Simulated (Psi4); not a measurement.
# Single-point calculation, with input and output: CH7B2FSi

CH7B2FSi, computed with B3LYP/6-31G*, RKS (Psi4 1.11).

The geometry comes from this level: PBE0-D4/def2-TZVP.

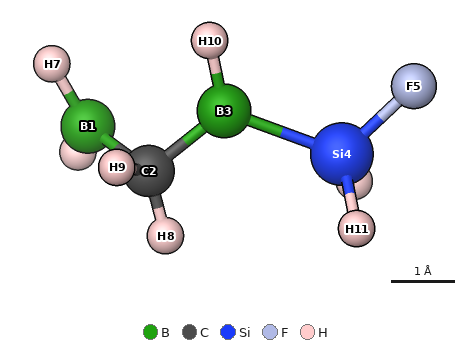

Fig. 1: The input geometry (ball-and-stick view, seen at a tilt; atoms are numbered from 1 in the order of the input).

**Results in brief**

```tsv
quantity	value
outcome	converged
total energy	−481.371790 hartree
basis functions	93
HOMO	−7.66 eV
LUMO	−2.24 eV
dipole moment	2.00 D
hardware	1 thread of Intel Xeon (Granite Rapids), 64 GiB of memory available, shared host
wall time	8.4 s
peak memory	0.8 GiB
```

**The input (job.in)**
```
memory 1600 MB

molecule {
  0 1
  B     -0.096800     1.580400     1.453500
  C      0.294300     0.130800     1.074300
  B      0.540500     0.076900    -0.461800
  Si    -0.419900    -1.308700    -1.552200
  F     -0.070700    -1.264600    -3.120400
  H     -1.195800     1.841100     1.848600
  H      0.699900     2.462200     1.316500
  H     -0.342600    -0.657200     1.476800
  H      1.338400     0.021300     1.425400
  H      1.303700     0.861800    -0.948600
  H     -0.080300    -2.673800    -1.059300
  H     -1.893800    -1.125500    -1.418800
  symmetry c1
}

set globals {
  basis 6-31G*
  scf_type df
  guess core
}

e_tot = energy("b3lyp")
```

Launched with:
```bash
psi4 job.in job.out -n 1
```

**Output**
```
Psi4 1.11 release

   => Loading Basis Set <=

    Name: 6-31G*
    Role: ORBITAL
    Keyword: BASIS

         ---------------------------------------------------------
                                   SCF
                              RKS Reference
                        1 Threads,   1525 MiB Core
         ---------------------------------------------------------

  ==> Geometry <==

    Molecular point group: c1
    Full point group: C1

    Geometry (in Angstrom), charge = 0, multiplicity = 1:

       Center              X                  Y                   Z               Mass
    ------------   -----------------  -----------------  -----------------  -----------------
         B           -0.041761105907     2.035691719346     2.319357169338    11.009305360000
         C            0.349338894093     0.586091719346     1.940157169338    12.000000000000
         B            0.595538894093     0.532191719346     0.404057169338    11.009305360000
         SI          -0.364861105907    -0.853408280654    -0.686342830662    27.976926534650
         F           -0.015661105907    -0.809308280654    -2.254542830662    18.998403162730
         H           -1.140761105907     2.296391719346     2.714457169338     1.007825032230
         H            0.754938894093     2.917491719346     2.182357169338     1.007825032230
         H           -0.287561105907    -0.201908280654     2.342657169338     1.007825032230
         H            1.393438894093     0.476591719346     2.291257169338     1.007825032230
         H            1.358738894093     1.317091719346    -0.082742830662     1.007825032230
         H           -0.025261105907    -2.218508280654    -0.193442830662     1.007825032230
         H           -1.838761105907    -0.670208280654    -0.552942830662     1.007825032230

  Running in c1 symmetry.

  Rotational constants: A =      0.41390  B =      0.04986  C =      0.04810 [cm^-1]
  Rotational constants: A =  12408.47488  B =   1494.72715  C =   1441.96096 [MHz]
  Nuclear repulsion =  188.639089375890194

  Charge       = 0
  Multiplicity = 1
  Electrons    = 46
  Nalpha       = 23
  Nbeta        = 23

  ==> Algorithm <==

  SCF Algorithm Type is DF.
  DIIS enabled.
  MOM disabled.
  Fractional occupation disabled.
  Guess Type is CORE.
  Energy threshold   = 1.00e-06
  Density threshold  = 1.00e-06
  Integral threshold = 1.00e-12

  ==> Primary Basis <==

  Basis Set: 6-31G*
    Blend: 6-31G*
    Number of shells: 46
    Number of basis functions: 93
    Number of Cartesian functions: 93
    Spherical Harmonics?: false
    Max angular momentum: 2

  ==> DFT Potential <==

   => LibXC <=

    Version 7.1.2

   => Composite Functional: B3LYP <=

    B3LYP Hyb-GGA Exchange-Correlation Functional

    Deriv               =              1
    GGA                 =           TRUE
    Meta                =          FALSE

    Exchange Hybrid     =           TRUE
    MP2 Hybrid          =          FALSE

   => Exchange Functionals <=

    0.0800   Slater exchange
    0.7200         Becke 88

   => Exact (HF) Exchange <=

    0.2000               HF

   => Correlation Functionals <=

    0.1900   Vosko, Wilk & Nusair (VWN5_RPA)
    0.8100   Lee, Yang & Parr

   => LibXC Density Thresholds  <==

    XC_HYB_GGA_XC_B3LYP:  1.00E-15

   => Molecular Quadrature <=

    Radial Scheme          =       TREUTLER
    Pruning Scheme         =           NONE
    Nuclear Scheme         =       TREUTLER

    Blocking Scheme        =         OCTREE
    BS radius alpha        =              1
    Pruning alpha          =              1
    Radial Points          =             75
    Spherical Points       =            302
    Total Points           =         257666
    Total Blocks           =           1948
    Max Points             =            256
    Max Functions          =             91
    Weights Tolerance      =       1.00E-15

   => Loading Basis Set <=

    Name: (6-31G* AUX)
    Role: JKFIT
    Keyword: DF_BASIS_SCF

  ==> Integral Setup <==

  DFHelper Memory: AOs need 0.043 GiB; user supplied 0.588 GiB.
  SCF_SUBTYPE=INCORE selected. In-core MEM_DF algorithm will be used.
  Using in-core AOs.

  ==> MemDFJK: Density-Fitted J/K Matrices <==

    J tasked:                   Yes
    K tasked:                   Yes
    wK tasked:                   No
    Memory [MiB]:               602
    Algorithm:                 Core
    Schwarz Cutoff:           1E-12
    Mask sparsity (%):       4.9254
    Fitting Condition:        1E-10

   => Auxiliary Basis Set <=

  Basis Set: (6-31G* AUX)
    Blend: CC-PVDZ-JKFIT
    Number of shells: 195
    Number of basis functions: 629
    Number of Cartesian functions: 629
    Spherical Harmonics?: false
    Max angular momentum: 3

  Cached 100.0% of DFT collocation blocks in 0.529 [GiB].

  Minimum eigenvalue in the overlap matrix is 6.3981621653E-03.
  Reciprocal condition number of the overlap matrix is 8.9637569504E-04.
    Using symmetric orthogonalization.

  ==> Pre-Iterations <==

  SCF Guess: Core (One-Electron) Hamiltonian.

   -------------------------------------------------------
    Irrep   Nso     Nmo     Nalpha   Nbeta   Ndocc  Nsocc
   -------------------------------------------------------
     A         93      93      23      23      23       0
   -------------------------------------------------------
    Total      93      93      23      23      23       0
   -------------------------------------------------------

  ==> Iterations <==

                           Total Energy        Delta E     RMS |[F,P]|

   @DF-RKS iter   1:  -420.98641334599404   -4.20986e+02   5.98821e-02 DIIS/ADIIS
   @DF-RKS iter   2:  -245.23391243338369    1.75753e+02   1.03092e-01 ADIIS
   @DF-RKS iter   3:  -454.41042714993887   -2.09177e+02   3.89535e-02 DIIS/ADIIS
   @DF-RKS iter   4:  -454.80812926552272   -3.97702e-01   5.51863e-02 DIIS/ADIIS
   @DF-RKS iter   5:  -480.18050956095590   -2.53724e+01   1.68772e-02 DIIS/ADIIS
   @DF-RKS iter   6:  -475.16863889248884    5.01187e+00   2.74230e-02 DIIS/ADIIS
   @DF-RKS iter   7:  -481.22086847144925   -6.05223e+00   5.46798e-03 DIIS/ADIIS
   @DF-RKS iter   8:  -481.35878044779849   -1.37912e-01   1.55774e-03 DIIS/ADIIS
   @DF-RKS iter   9:  -481.37013733167203   -1.13569e-02   5.45930e-04 DIIS/ADIIS
   @DF-RKS iter  10:  -481.37173754901278   -1.60022e-03   9.40739e-05 DIIS
   @DF-RKS iter  11:  -481.37178660589370   -4.90569e-05   2.62118e-05 DIIS
   @DF-RKS iter  12:  -481.37178965881083   -3.05292e-06   8.57635e-06 DIIS
   @DF-RKS iter  13:  -481.37179001341144   -3.54601e-07   1.42886e-06 DIIS
   @DF-RKS iter  14:  -481.37179002505951   -1.16481e-08   4.87032e-07 DIIS
  Energy and wave function converged.

  ==> Post-Iterations <==

   Electrons on quadrature grid:
      Ntotal   =   46.0000510735 ; deviation = 5.107e-05

    Orbital Energies [Eh]
    ---------------------

    Doubly Occupied:

       1A    -66.151577     2A    -24.675509     3A    -10.175064
       4A     -6.775033     5A     -6.767447     6A     -5.300045
       7A     -3.660702     8A     -3.657957     9A     -3.656670
      10A     -1.165183    11A     -0.728214    12A     -0.555821
      13A     -0.494043    14A     -0.483280    15A     -0.451760
      16A     -0.431972    17A     -0.428147    18A     -0.406806
      19A     -0.365520    20A     -0.348461    21A     -0.334910
      22A     -0.330412    23A     -0.281520

    Virtual:

      24A     -0.082402    25A     -0.032685    26A      0.014886
      27A      0.090804    28A      0.112834    29A      0.123386
      30A      0.131254    31A      0.138503    32A      0.173948
      33A      0.193785    34A      0.200636    35A      0.220062
      36A      0.221916    37A      0.241157    38A      0.261719
      39A      0.292454    40A      0.361830    41A      0.411824
      42A      0.425498    43A      0.441829    44A      0.470889
      45A      0.504662    46A      0.526132    47A      0.565134
      48A      0.645447    49A      0.658073    50A      0.678244
      51A      0.691163    52A      0.726990    53A      0.757424
      54A      0.839181    55A      0.852742    56A      0.871083
      57A      0.900361    58A      0.906826    59A      0.925581
      60A      0.937658    61A      1.041516    62A      1.093994
      63A      1.135060    64A      1.204364    65A      1.267040
      66A      1.273217    67A      1.305897    68A      1.315913
      69A      1.345168    70A      1.361796    71A      1.438980
      72A      1.580531    73A      1.624677    74A      1.639520
      75A      1.687830    76A      1.716216    77A      1.737544
      78A      1.845993    79A      1.859531    80A      1.887470
      81A      2.009770    82A      2.029062    83A      2.116119
      84A      2.155449    85A      2.349948    86A      2.399358
      87A      2.507599    88A      2.830666    89A      2.941160
      90A      3.457952    91A      3.522780    92A      4.138517
      93A      4.327913

    Final Occupation by Irrep:
              A
    DOCC [    23 ]
    NA   [    23 ]
    NB   [    23 ]

  @DF-RKS Final Energy:  -481.37179002505951

   => Energetics <=

    Nuclear Repulsion Energy =            188.6390893758901939
    One-Electron Energy =               -1037.2423018712954672
    Two-Electron Energy =                 405.6759470448203047
    DFT Exchange-Correlation Energy =     -38.4445245744745634
    Empirical Dispersion Energy =           0.0000000000000000
    VV10 Nonlocal Energy =                  0.0000000000000000
    Total Energy =                       -481.3717900250595108

Computation Completed

Properties will be evaluated at   0.000000,   0.000000,   0.000000 [a0]

Properties computed using the SCF density matrix

 Multipole Moments:

 ------------------------------------------------------------------------------------
     Multipole            Electronic (a.u.)      Nuclear  (a.u.)        Total (a.u.)
 ------------------------------------------------------------------------------------

 L = 1.  Multiply by 2.5417464519 to convert [e a0] to [Debye]
 Dipole X            :          0.4852664           -0.3199512            0.1653152
 Dipole Y            :         -2.0108285            1.9679969           -0.0428316
 Dipole Z            :         -6.9043292            7.6721554            0.7678262
 Magnitude           :                                                    0.7865880

 ------------------------------------------------------------------------------------

	total time  =          8 seconds =       0.13 minutes

    Psi4 run time: 0:00:07.22
```

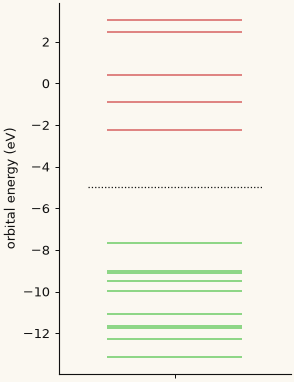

Fig. 2: Orbital energies near the frontier; the dotted line parts filled from empty levels, and levels within 0.02 eV of each other stand side by side. Highest filled −7.66 eV, lowest empty −2.24 eV, 5.42 eV apart.
